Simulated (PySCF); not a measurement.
**C₆H₁₃AlFN (SMILES CN(C)/C(F)=C/C[CH2][AlH2]): density, localisation and related maps**

```yaml
atoms:
  - { symbol: C, position_ang: [-2.2847, 1.2504, 0.7815] }
  - { symbol: N, position_ang: [-2.0835, 0.3334, -0.3125] }
  - { symbol: C, position_ang: [-3.2480, -0.4565, -0.6551] }
  - { symbol: C, position_ang: [-0.8405, -0.2524, -0.4313] }
  - { symbol: F, position_ang: [-0.7557, -1.0158, -1.5545] }
  - { symbol: C, position_ang: [0.2381, -0.1091, 0.3370] }
  - { symbol: C, position_ang: [1.5925, -0.6367, -0.0166] }
  - { symbol: C, position_ang: [2.5857, 0.5089, -0.3401] }
  - { symbol: Al, position_ang: [4.2201, -0.4778, -0.9258] }
  - { symbol: H, position_ang: [-1.4837, 1.9876, 0.7890] }
  - { symbol: H, position_ang: [-2.3159, 0.7477, 1.7572] }
  - { symbol: H, position_ang: [-3.2314, 1.7665, 0.6264] }
  - { symbol: H, position_ang: [-3.5902, -1.0664, 0.1910] }
  - { symbol: H, position_ang: [-3.0173, -1.1126, -1.4902] }
  - { symbol: H, position_ang: [-4.0543, 0.2143, -0.9535] }
  - { symbol: H, position_ang: [0.1714, 0.4743, 1.2399] }
  - { symbol: H, position_ang: [1.9927, -1.2270, 0.8176] }
  - { symbol: H, position_ang: [1.5179, -1.3090, -0.8787] }
  - { symbol: H, position_ang: [2.6903, 1.1550, 0.5426] }
  - { symbol: H, position_ang: [2.1394, 1.1526, -1.1124] }
  - { symbol: H, position_ang: [5.5830, 0.1212, -1.3582] }
  - { symbol: H, position_ang: [4.1637, -2.0292, -0.9672] }
```

Geometry: GFN2-xTB.

Computed with PySCF 2.14.0, PBE0/pcSseg-1, SCF density, gas phase, non-relativistic.

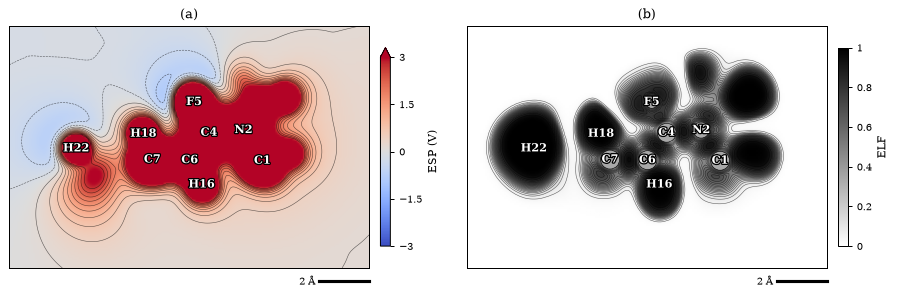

Figure 1. (a) molecular electrostatic potential; (b) electron localisation function on the plane of atoms F5, C4 and C6. Grey discs cover the atomic cores in the ELF map.

Q: Describe what can be read from this map.

A:
- The plane passes through C, N, F and H nuclei.
- C–C (1.33 Å): the ELF peaks at about 0.90 between the atoms; a multiple bond.
- C–F (1.36 Å): the ELF peaks at about 0.85 between the atoms (a shared but strongly polarised pair).
- C–N (1.38 Å): the ELF peaks at about 0.95 between the atoms; a covalent bond.
- C–H (1.08 Å): the ELF climbs to about 1 towards the hydrogen, as it does in any bond to H (an ordinary covalent bond to hydrogen).
- C–N (1.44 Å): the ELF peaks at about 0.95 between the atoms (localised, covalent bonding).
- The ELF also peaks beside F5, away from the bonds: lone-pair regions.
- In this plane, outside the dense part of the molecule, the potential is most negative (−0.8 V) near F5.

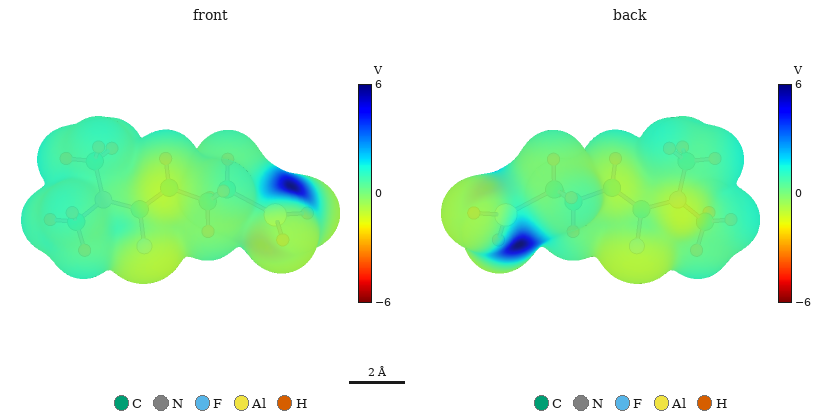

Figure 2. The molecular electrostatic potential painted on the density surface at 0.004 e/bohr³, seen from the front and from behind; red is negative and blue positive.

Q: Describe the electrostatic potential map.

A: The most negative region (about −1.0 V) lies over N2, the most positive (about +5.5 V) over Al9. N2 is a likely acceptor of a hydrogen bond.

Q: What dipole moment does the calculation give?

A: Its dipole moment is 2.95 D.

Cost: the PBE0/pcSseg-1 NMR shielding run behind this (22 atoms in its input) took 2.1 min (wall time) on one thread of Arm Neoverse N1, with a peak memory of 1.1 GiB. The host was shared with other jobs, which can slow a run.
